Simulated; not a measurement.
CH5ClGeO

The calculation's input:

```
crystal:
  periodic: [false, false, false]
  atoms:
    - { symbol: Ge, position_ang: [0.172205, -0.006174, 0.101069] }
    - { symbol: C, position_ang: [0.917938, -0.025788, 1.887898] }
    - { symbol: H, position_ang: [0.252825, -0.143555, 2.76554] }
    - { symbol: H, position_ang: [1.659214, -0.848771, 1.876489] }
    - { symbol: H, position_ang: [1.463278, 0.936232, 1.96946] }
    - { symbol: H, position_ang: [1.628464, 0.167894, -0.359491] }
    - { symbol: O, position_ang: [-0.963968, 1.341961, -0.184008] }
    - { symbol: H, position_ang: [-1.384402, 1.270508, -1.061222] }
    - { symbol: Cl, position_ang: [-0.743854, -1.845906, -0.622634] }
basis:
  gaussian: { orbitals: def2-SVP }
hamiltonian:
  xc: pbe
  dispersion: d4
relax:
  f_tol: 0.03
  max_steps: 50
output:
  orbitals: {}
```

Run with:

```sh
dft run input.yaml --threads 2 --pin off --max-ram 3072MiB --backend cpu --events-out ev --progress --plain --runs-dir out
```

The fields are those of the run's last geometry, not of the input's.

Theory: RKS PBE-D4/def2-SVP.

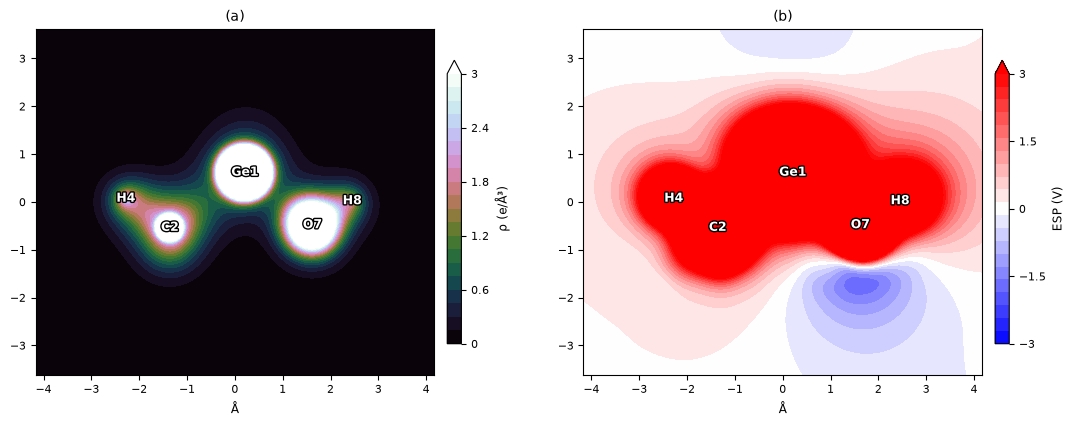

Figure 1. (a) total electron density; (b) electrostatic potential on the plane of atoms Ge1, C2 and H4.

Describe what can be read from this map.

Answer.
- Atoms in the plane: Ge, C, H and O.
- Ge–O (1.79 Å): the density is about 0.93 e/Å³ at the midpoint.
- C–Ge (1.94 Å): ρ at the midpoint is about 0.9 e/Å³.
- O–H (0.98 Å): the density is about 3.6 e/Å³ at the midpoint.
- C–H (1.11 Å): ρ at the midpoint is about 1.8 e/Å³.
- In this plane, outside the dense part of the molecule, the potential is most negative (−1.8 V) near O7.

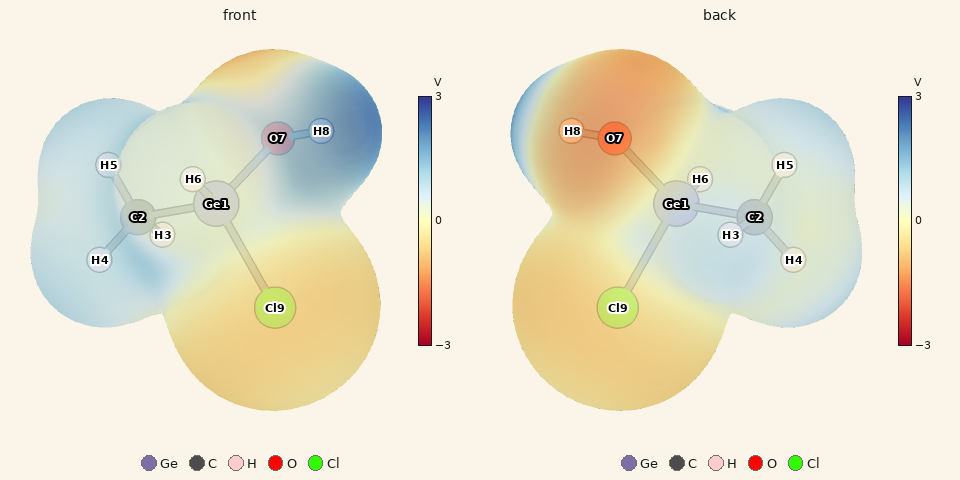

Figure 2. The electrostatic potential painted on the density surface at 0.002 e/bohr³, seen from the front and from behind; the colour scale runs from red (negative) to blue (positive).

Describe the electrostatic potential map.

Answer. The most negative region (about −1.4 V) lies over O7, the most positive (about +2.3 V) over H8. O7 is a likely acceptor of a hydrogen bond.

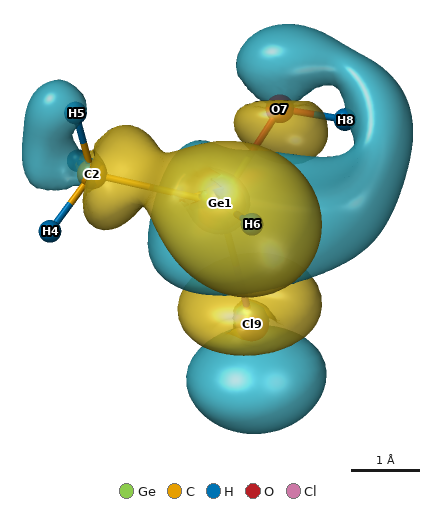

Figure 3. The LUMO at ±0.08 Å⁻³ᐟ² (yellow and cyan are the two phases), seen across its widest extent.

What is the character of this orbital?

Answer. By Hirshfeld shares it lies mainly on Ge1 (about 35 %), Cl9 (about 25 %), O7 (about 15 %) and H6 (about 10 %). Its energy is −0.48 eV.

Run time: a run of the PBE-D4/def2-SVP relaxation behind this (9 atoms in its input) took 11 s of wall time on 2 threads of Intel Xeon 6975P-C (Granite Rapids), with a peak memory of 0.17 GiB. The host was shared, and the program was a development build.
